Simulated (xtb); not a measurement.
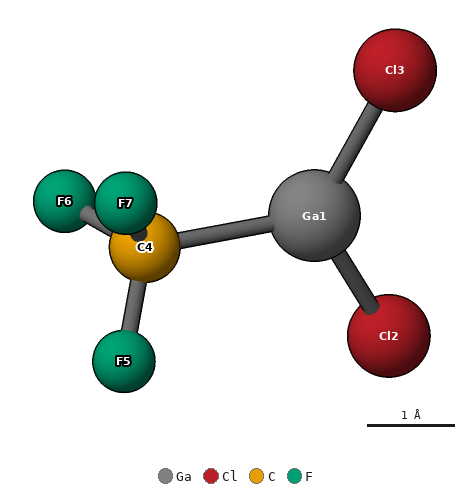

*The starting structure (ball-and-stick view, seen at a tilt; atoms are numbered from 1 in the order of the input). Sticks mark near contacts.*

## Run report: CCl$_{2}$F$_{3}$Ga, geometry relaxation (part 1 of 2)

System: CCl$_{2}$F$_{3}$Ga (GaCl2(CF3)), SMILES F[C](F)(F)[Ga]([Cl])[Cl].
Method: GFN1-xTB (xtb 6.7.1 later snapshot).

The geometry comes from this level: GFN2-xTB.

Output:
```
* xtb version 6.7.1
   ID    Z sym.   atoms
    1   31 Ga     1
    2   17 Cl     2, 3
    3    6 C      4
    4    9 F      5-7

           -------------------------------------------------
          |                Calculation Setup                |
           -------------------------------------------------

          program call               : xtb input.xyz -o vtight --gfn 1 --parallel 1
          coordinate file            : input.xyz
          omp threads                :                     1

           -------------------------------------------------
          |                 G F N 1 - x T B                 |
           -------------------------------------------------

      * Hamiltonian:
        H0-scaling (s, p, d)           1.850000    2.250000    2.000000
        zeta-weighting                 0.000000
      * Dispersion:
        s8                             2.400000
        a1                             0.630000
        a2                             5.000000
        s9                             0.000000
      * Repulsion:
        kExp                           1.500000
        rExp                           1.000000
      * Coulomb:
        alpha                          2.000000
        third order                    atomic
        anisotropic                    false
      * Halogen bond correction:
        rad-scale                      1.300000
        damping                        0.440000

          ...................................................
          :                      SETUP                      :
          :.................................................:
          :  # basis functions                  46          :
          :  # atomic orbitals                  43          :
          :  # shells                           17          :
          :  # electrons                        42          :
          :  # halogen bonds                     0          :
          :  max. iterations                   250          :
          :  Hamiltonian                  GFN1-xTB          :
          :  restarted?                      false          :
          :  GBSA solvation                  false          :
          :  PC potential                    false          :
          :  electronic temp.          300.0000000     K    :
          :  accuracy                    1.0000000          :
          :  -> integral cutoff          0.2500000E+02      :
          :  -> integral neglect         0.1000000E-07      :
          :  -> SCF convergence          0.1000000E-05 Eh   :
          :  -> wf. convergence          0.2000000E-04 e    :
          :  Broyden damping             0.4000000          :
          :  net charge                          0          :
          :  unpaired electrons                  0          :
          ...................................................

 iter      E             dE          RMSdq      gap      omega  full diag
   1    -27.4472733 -0.274473E+02  0.573E+00    4.93       0.0  T
   2    -27.5446429 -0.973696E-01  0.365E+00    5.56       1.0  T
   3    -27.5532421 -0.859917E-02  0.187E+00    5.19       1.0  T
   4    -27.5554045 -0.216244E-02  0.967E-02    5.23       1.0  T
   5    -27.5554640 -0.595227E-04  0.405E-02    5.24       1.0  T
   6    -27.5554757 -0.117165E-04  0.657E-03    5.25       5.8  T
   7    -27.5554760 -0.287807E-06  0.203E-03    5.25      18.6  T
   8    -27.5554760 -0.360313E-09  0.554E-05    5.25     682.8  T
   9    -27.5554760 -0.212914E-10  0.233E-05    5.25    1625.1  T

   *** convergence criteria satisfied after 9 iterations ***

         #    Occupation            Energy/Eh            Energy/eV
      -------------------------------------------------------------
         1        2.0000           -0.9392969             -25.5596
       ...           ...                  ...                  ...
        15        2.0000           -0.5559486             -15.1281
        16        2.0000           -0.5108848             -13.9019
        17        2.0000           -0.5075547             -13.8113
        18        2.0000           -0.5059969             -13.7689
        19        2.0000           -0.4977107             -13.5434
        20        2.0000           -0.4884472             -13.2913
        21        2.0000           -0.4530700             -12.3287 (HOMO)
        22                         -0.2600839              -7.0772 (LUMO)
        23                         -0.1722157              -4.6862
        24                         -0.0816863              -2.2228
        25                         -0.0788638              -2.1460
        26                         -0.0757561              -2.0614
       ...                                ...                  ...
        43                          0.5458696              14.8539
      -------------------------------------------------------------
                  HL-Gap            0.1929861 Eh            5.2514 eV
             Fermi-level           -0.3565770 Eh           -9.7030 eV

 SCC (total)                   0 d,  0 h,  0 min,  0.013 sec
 SCC setup                      ...        0 min,  0.000 sec (  0.869%)
 Dispersion                     ...        0 min,  0.000 sec (  0.244%)
 classical contributions        ...        0 min,  0.000 sec (  0.058%)
 integral evaluation            ...        0 min,  0.003 sec ( 23.103%)
 iterations                     ...        0 min,  0.004 sec ( 33.910%)
 molecular gradient             ...        0 min,  0.005 sec ( 40.184%)
 printout                       ...        0 min,  0.000 sec (  1.506%)

         :::::::::::::::::::::::::::::::::::::::::::::::::::::
         ::                     SUMMARY                     ::
         :::::::::::::::::::::::::::::::::::::::::::::::::::::
         :: total energy             -27.506654237948 Eh    ::
         :: gradient norm              0.047383079223 Eh/a0 ::
         :: HOMO-LUMO gap              5.251418167151 eV    ::
         ::.................................................::
         :: SCC energy               -27.555476032660 Eh    ::
         :: -> electrostatic           0.053457516031 Eh    ::
         :: repulsion energy           0.051439410874 Eh    ::
         :: dispersion energy         -0.002617616162 Eh    ::
         :: halogen bond corr.         0.000000000000 Eh    ::
         :: add. restraining           0.000000000000 Eh    ::
         :: total charge              -0.000000000000 e     ::
         :::::::::::::::::::::::::::::::::::::::::::::::::::::

      -----------------------------------------------------------
     |                   =====================                   |
     |                        A N C O P T                        |
     |                   =====================                   |
     |               Approximate Normal Coordinate               |
     |                Rational Function Optimizer                |
      -----------------------------------------------------------

          ...................................................
          :                      SETUP                      :
          :.................................................:
          :   optimization level         verytight          :
          :   max. optcycles                   200          :
          :   ANC micro-cycles                  20          :
          :   degrees of freedom                15          :
          :.................................................:
          :   RF solver                   davidson          :
          :   write xtbopt.log                true          :
          :   linear?                        false          :
          :   energy convergence         0.1000000E-06 Eh   :
          :   grad. convergence          0.2000000E-03 Eh/α :
          :   maximum RF displ.          1.0000000          :
          :   Hlow (freq-cutoff)         0.1000000E-01      :
          :   Hmax (freq-cutoff)         5.0000000          :
          :   S6 in model hess.         20.0000000          :
          ...................................................

generating ANC from exact Hessian ...
Using Lindh-Hessian (1995)
 Shifting diagonal of input Hessian by    9.0894016954201854E-003
 Lowest  eigenvalues of input Hessian
    0.000000    0.000000    0.000000    0.000000    0.000000    0.000000
    0.010000    0.010014    0.012008    0.013388    0.029544    0.034308
    0.084760    0.222174    0.243712    0.244177    0.360170    0.377886
 Highest eigenvalues
    0.244177    0.360170    0.377886    1.130150    1.625831    1.628688

........................................................................
.............................. CYCLE    1 ..............................
........................................................................

 iter      E             dE          RMSdq      gap      omega  full diag
   1    -27.5554760 -0.275555E+02  0.482E-06    5.25       0.0  T
   2    -27.5554760 -0.124345E-12  0.200E-06    5.25   18935.4  T
   3    -27.5554760 -0.319744E-13  0.111E-06    5.25   34071.5  T
     SCC iter.                  ...        0 min,  0.002 sec
     gradient                   ...        0 min,  0.005 sec
 * total energy  :   -27.5066542 Eh     change       -0.2888356E-11 Eh
   gradient norm :     0.0473829 Eh/α   predicted     0.0000000E+00 (-100.00%)
   displ. norm   :     0.2831516 α      lambda       -0.6026823E-02
   maximum displ.:     0.2550000 α      in ANC's #4, #12, #8, ...

........................................................................
.............................. CYCLE    2 ..............................
........................................................................

 iter      E             dE          RMSdq      gap      omega  full diag
   1    -27.5524472 -0.275524E+02  0.230E-01    5.30       0.0  T
   2    -27.5527871 -0.339827E-03  0.874E-02    5.35       1.0  T
   3    -27.5528277 -0.405962E-04  0.443E-02    5.35       1.0  T
   4    -27.5528314 -0.370731E-05  0.180E-02    5.36       2.1  T
   5    -27.5528314 -0.684117E-08  0.259E-03    5.36      14.6  T
   6    -27.5528314 -0.288929E-07  0.101E-04    5.36     374.1  T
   7    -27.5528314 -0.399325E-11  0.169E-05    5.36    2241.0  T
     SCC iter.                  ...        0 min,  0.003 sec
     gradient                   ...        0 min,  0.005 sec
 * total energy  :   -27.5095869 Eh     change       -0.2932639E-02 Eh
   gradient norm :     0.0075517 Eh/α   predicted    -0.3255009E-02 (  10.99%)
   displ. norm   :     0.0917916 α      lambda       -0.3485655E-03
   maximum displ.:     0.0475173 α      in ANC's #1, #2, #4, ...

........................................................................
.............................. CYCLE    3 ..............................
........................................................................

 iter      E             dE          RMSdq      gap      omega  full diag
   1    -27.5546904 -0.275547E+02  0.416E-02    5.51       0.0  T
   2    -27.5546934 -0.303044E-05  0.230E-02    5.50       1.6  T
   3    -27.5546934 -0.121644E-07  0.107E-02    5.50       3.5  T
   4    -27.5546938 -0.363207E-06  0.192E-03    5.50      19.7  T
   5    -27.5546938 -0.125055E-07  0.617E-05    5.50     612.2  T
   6    -27.5546938 -0.223110E-11  0.288E-05    5.50    1312.7  T
     SCC iter.                  ...        0 min,  0.002 sec
     gradient                   ...        0 min,  0.005 sec
 * total energy  :   -27.5097854 Eh     change       -0.1984931E-03 Eh
   gradient norm :     0.0024000 Eh/α   predicted    -0.1757527E-03 ( -11.46%)
   displ. norm   :     0.0376380 α      lambda       -0.4732956E-04
   maximum displ.:     0.0332430 α      in ANC's #6, #2, #1, ...

........................................................................
.............................. CYCLE    4 ..............................
........................................................................

 iter      E             dE          RMSdq      gap      omega  full diag
   1    -27.5551592 -0.275552E+02  0.187E-02    5.53       0.0  T
   2    -27.5551611 -0.196111E-05  0.894E-03    5.52       4.2  T
   3    -27.5551614 -0.225990E-06  0.454E-03    5.52       8.3  T
   4    -27.5551614 -0.284930E-07  0.137E-03    5.52      27.7  T
   5    -27.5551614 -0.117685E-08  0.136E-04    5.52     277.6  T
   6    -27.5551614 -0.850697E-10  0.113E-05    5.52    3343.7  T
     SCC iter.                  ...        0 min,  0.003 sec
     gradient                   ...        0 min,  0.005 sec
 * total energy  :   -27.5098079 Eh     change       -0.2249875E-04 Eh
   gradient norm :     0.0020887 Eh/α   predicted    -0.2369754E-04 (   5.33%)
   displ. norm   :     0.0470087 α      lambda       -0.2095735E-04
   maximum displ.:     0.0319480 α      in ANC's #1, #2, #6, ...

........................................................................
.............................. CYCLE    5 ..............................
........................................................................

 iter      E             dE          RMSdq      gap      omega  full diag
   1    -27.5550553 -0.275551E+02  0.263E-03    5.52       0.0  T
   2    -27.5550553 -0.464362E-07  0.139E-03    5.52      27.3  T
   3    -27.5550553 -0.338569E-08  0.755E-04    5.52      50.1  T
   4    -27.5550553 -0.468081E-09  0.249E-04    5.52     151.8  T
   5    -27.5550553 -0.824798E-10  0.654E-06    5.52    5783.6  T
   6    -27.5550553 -0.532907E-13  0.259E-06    5.52   14586.6  T
     SCC iter.                  ...        0 min,  0.002 sec
     gradient                   ...        0 min,  0.005 sec
 * total energy  :   -27.5098219 Eh     change       -0.1401462E-04 Eh
   gradient norm :     0.0018972 Eh/α   predicted    -0.1050240E-04 ( -25.06%)
   displ. norm   :     0.0467364 α      lambda       -0.9856867E-05
   maximum displ.:     0.0284877 α      in ANC's #1, #2, #6, ...

........................................................................
.............................. CYCLE    6 ..............................
........................................................................

 iter      E             dE          RMSdq      gap      omega  full diag
   1    -27.5548223 -0.275548E+02  0.937E-03    5.50       0.0  T
   2    -27.5548230 -0.752293E-06  0.408E-03    5.51       9.3  T
   3    -27.5548231 -0.578469E-07  0.199E-03    5.51      19.0  T
   4    -27.5548231 -0.777831E-08  0.852E-04    5.51      44.4  T
   5    -27.5548231 -0.223334E-09  0.418E-05    5.51     903.3  T
   6    -27.5548231 -0.817479E-11  0.681E-06    5.51    5547.5  T
     SCC iter.                  ...        0 min,  0.002 sec
     gradient                   ...        0 min,  0.005 sec
 * total energy  :   -27.5098275 Eh     change       -0.5636024E-05 Eh
   gradient norm :     0.0010074 Eh/α   predicted    -0.4931434E-05 ( -12.50%)
   displ. norm   :     0.0131184 α      lambda       -0.1938386E-05
   maximum displ.:     0.0084733 α      in ANC's #2, #1, #6, ...

........................................................................
.............................. CYCLE    7 ..............................
........................................................................

 iter      E             dE          RMSdq      gap      omega  full diag
   1    -27.5549830 -0.275550E+02  0.298E-03    5.51       0.0  T
   2    -27.5549830 -0.202711E-07  0.155E-03    5.51      24.4  T
   3    -27.5549830 -0.733611E-09  0.543E-04    5.51      69.6  T
   4    -27.5549830 -0.479794E-10  0.517E-05    5.51     731.0  T
   5    -27.5549830 -0.121645E-10  0.750E-06    5.51    5038.4  T
     SCC iter.                  ...        0 min,  0.002 sec
     gradient                   ...        0 min,  0.005 sec
 * total energy  :   -27.5098290 Eh     change       -0.1452598E-05 Eh
   gradient norm :     0.0002419 Eh/α   predicted    -0.9709659E-06 ( -33.16%)
   displ. norm   :     0.0026847 α      lambda       -0.1212620E-06
   maximum displ.:     0.0025472 α      in ANC's #4, #7, #12, ...

........................................................................
.............................. CYCLE    8 ..............................
........................................................................
```

Run time: the xtb run behind this (7 atoms in its input) took 0.13 s (wall time) on one thread of Arm Neoverse N1. The command was `xtb input.xyz -o vtight --gfn 1 --parallel 1 | tee out.txt`. The host was shared with other jobs, which can slow a run.
